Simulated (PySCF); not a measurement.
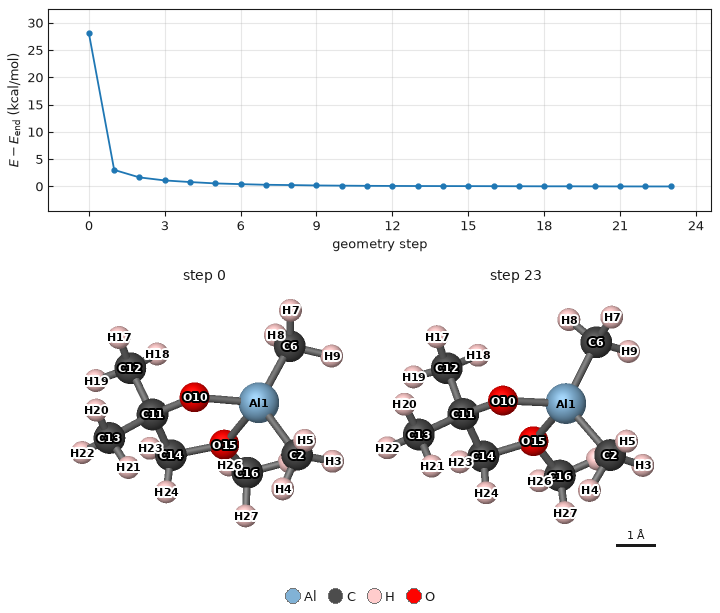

First and last geometry of a relaxation of C7H17AlO2, with the history of the run. The picture is a ball-and-stick view, seen at a tilt.

The start comes from GFN2-xTB. Its atoms were then displaced at random by about 0.03 Å.

The calculation used PBE0-D3(BJ)/def2-SVP geometry optimisation, gas phase (PySCF). 

Question: What do the curves and the structures tell?

Answer: It converged. The largest move after the best rigid fit is that of an H atom, 0.84 Å. By element the largest moves are H 0.84 Å, C 0.23 Å, O 0.16 Å, Al 0.11 Å. Among the contacts that change: C–H 0.984 → 1.103 Å, C–O 1.335 → 1.412 Å, C–C 1.594 → 1.524 Å, C–H 1.043 → 1.101 Å. Among the angles between lasting bonds that change: H–C–H 116.1° → 108.5°, Al–C–H 119.9° → 112.3°, C–C–H 104.9° → 112.2°. Among other motions, torsion angles change about Al–C by about 30°. Over 23 geometry steps the energy falls by 28.1 kcal/mol.

Run time: the PBE0-D3(BJ)/def2-SVP geometry optimisation behind this (27 atoms in its input) took 8.3 min on 2 threads of Intel Xeon Platinum 8259CL, with a peak memory of 1.5 GiB. The host was shared with other jobs.
